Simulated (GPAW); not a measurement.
# Ga chain with an Au atom on top of one atom: one junction, four ways to compute it

The conductance of a Ga chain with an Au atom on top of one atom at zero bias, for electrons of each energy, on one geometry (GPAW), by PBE and DZP basis; PBE and SZP basis; PBE and SZ basis; LDA and DZP basis. SZ, SZP and DZP are atomic-orbital bases of growing size. The atoms stand where they were built, without relaxation. Spin–orbit coupling is left out. Both spins are treated alike.

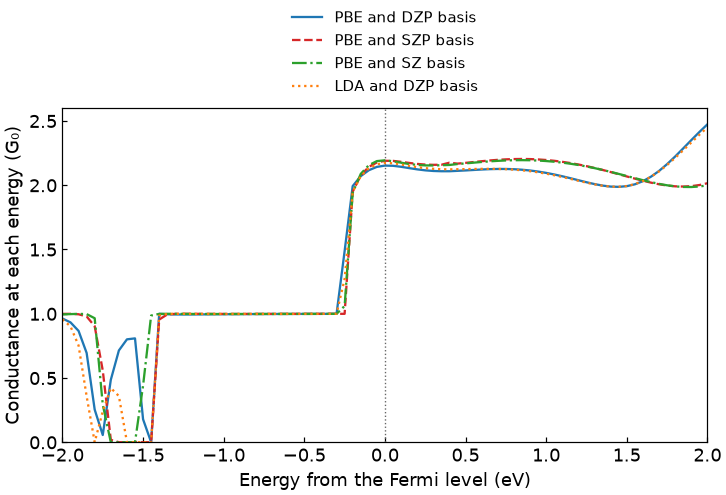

| run | conductance at the Fermi level (G₀ = 2e²/h) |
| --- | --- |
| PBE and DZP basis | 2.15 |
| PBE and SZP basis | 2.19 |
| PBE and SZ basis | 2.19 |
| LDA and DZP basis | 2.17 |

At the Fermi level the conductances lie within 2 % of each other. The largest difference from the first one anywhere in the window is 0.99 G₀. Peaks and dips narrower than the step between energies can be missed or misdrawn.

Wall times in the study that this comes from, which may hold more runs than are used here (GPAW, transmission, Ga11Au, 12 atoms, k-mesh 1×1×3, transverse mesh 1×1), all on 1 thread of Arm Neoverse V1, shared host:

| level | basis | wall time |
| --- | --- | --- |
| PBE, LCAO | dzp | 46 s |
| PBE, LCAO | szp(dzp) | 34 s |
| PBE, LCAO | sz(dzp) | 26 s |
| LDA, LCAO | dzp | 35 s |
